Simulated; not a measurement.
# CH3AlClO: one change and its effect

System: CH3AlClO, multiplicity 2, SMILES C[O][Al][Cl].
Method of the first run: UKS PBE0-D4/def2-TZVPP.

The geometry comes from this level: PBE0-D4/def2-TZVP. Text and figures count atoms from 1; the logs count them from 0 in places.

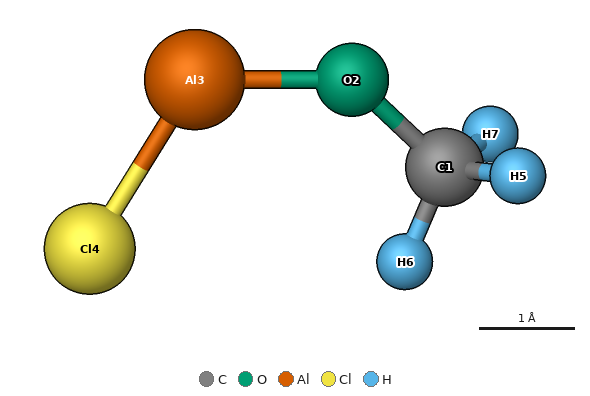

Figure 1. The input geometry (ball-and-stick view, seen at a tilt; atoms are numbered from 1 in the order of the input). Sticks mark near contacts. Bond lengths as drawn: Al–Cl 2.12 Å, Al–O 1.68 Å, C–H 1.09 to 1.10 Å and C–O 1.40 Å.

The input, the first run:
```yaml
crystal:
  periodic: [false, false, false]
  atoms:
    - {symbol: C, position_ang: [0.040815, 0.884849, 0.297312]}
    - {symbol: O, position_ang: [0.872507, -0.061629, -0.318104]}
    - {symbol: Al, position_ang: [0.754843, -1.652562, -0.837046]}
    - {symbol: Cl, position_ang: [-1.070262, -2.695882, -0.586215]}
    - {symbol: H, position_ang: [-0.047355, 1.769867, -0.339843]}
    - {symbol: H, position_ang: [-0.964519, 0.492625, 0.485774]}
    - {symbol: H, position_ang: [0.475270, 1.194832, 1.252422]}
basis:
  gaussian: {orbitals: def2-TZVPP}
magnetization: {spin_polarized: true, initial_magnetization: 1}
hamiltonian: {xc: pbe0, dispersion: d4}
output: {orbitals: {seedname: orbitals}}
```

Hardware: 2 CPU threads, shared host.

Output (the first run):
```
Functional definition: PBE0
  parameter a = 0.25
  parameter kappa = 0.804
  parameter beta = 0.06672455060314922
  exchange = (1 - a)*pbe_x(kappa = kappa, mu = beta*pi^2/3) + a*exact_x
  correlation = pbe_c(beta = beta)
1133 factors; their error is unknown
mean field evaluation 1: about -22238.6310 eV, gradient 4.1e1 eV
mean field evaluation 2: about -22193.1790 eV, gradient 1.0e2 eV
mean field evaluation 4: about -22245.4049 eV, gradient 6.2e0 eV
mean field evaluation 8: about -22245.6217 eV, gradient 2.6e-1 eV
mean field evaluation 16: about -22245.6219 eV, gradient 4.0e-5 eV
mean field -22245.62192525 eV, -817.5115271289 hartree, gradient 4.0e-5 eV, S^2 0.751906; 0 other end points of the search recorded, 0 dependent functions left out
reference -22245.62195665 eV, -817.5115282828 hartree; 24, 23 occupied and 164, 165 virtual orbitals, 1133 factors
Total energy: -22245.74379399 eV, -817.5160057224 hartree
```

The second run used a changed input.

The two runs side by side:

```tsv
quantity	the first run	the second run
outcome	converged	converged
total energy (hartree)	−817.516006	−817.133049
HOMO (eV)	−6.44	−6.33
LUMO (eV)	−2.88	−2.81
⟨S²⟩	0.752	0.752
basis functions	188	79
wall time (shared host)	3.6 s	2.4 s
```

Which change of the input explains these differences?

The change (lines with − go, lines with + come):
```diff
-  gaussian: {orbitals: def2-TZVPP}
+  gaussian: {orbitals: def2-SVP}
```

The total energy of the second run is 240.3 kcal/mol higher, which measures the change of settings and not a stability. The HOMO goes from −6.44 to −6.33 eV. The LUMO goes from −2.88 to −2.81 eV. The basis functions go from 188 to 79.

Output (the second run):
```
Functional definition: PBE0
  parameter a = 0.25
  parameter kappa = 0.804
  parameter beta = 0.06672455060314922
  exchange = (1 - a)*pbe_x(kappa = kappa, mu = beta*pi^2/3) + a*exact_x
  correlation = pbe_c(beta = beta)
746 factors; integrals over basis functions are off by at most 1.4e-3 eV
mean field evaluation 1: about -22229.7509 eV, gradient 3.5e1 eV
mean field evaluation 2: about -22192.9921 eV, gradient 8.9e1 eV
mean field evaluation 4: about -22234.9197 eV, gradient 4.8e0 eV
mean field evaluation 8: about -22235.2006 eV, gradient 2.8e-1 eV
mean field evaluation 16: about -22235.2012 eV, gradient 1.3e-4 eV
mean field -22235.20115233 eV, -817.1285707874 hartree, gradient 1.9e-5 eV, S^2 0.751923; 0 other end points of the search recorded, 0 dependent functions left out
reference -22235.20117926 eV, -817.1285717770 hartree; 24, 23 occupied and 55, 56 virtual orbitals, 746 factors
Total energy: -22235.32301660 eV, -817.1330492166 hartree
```
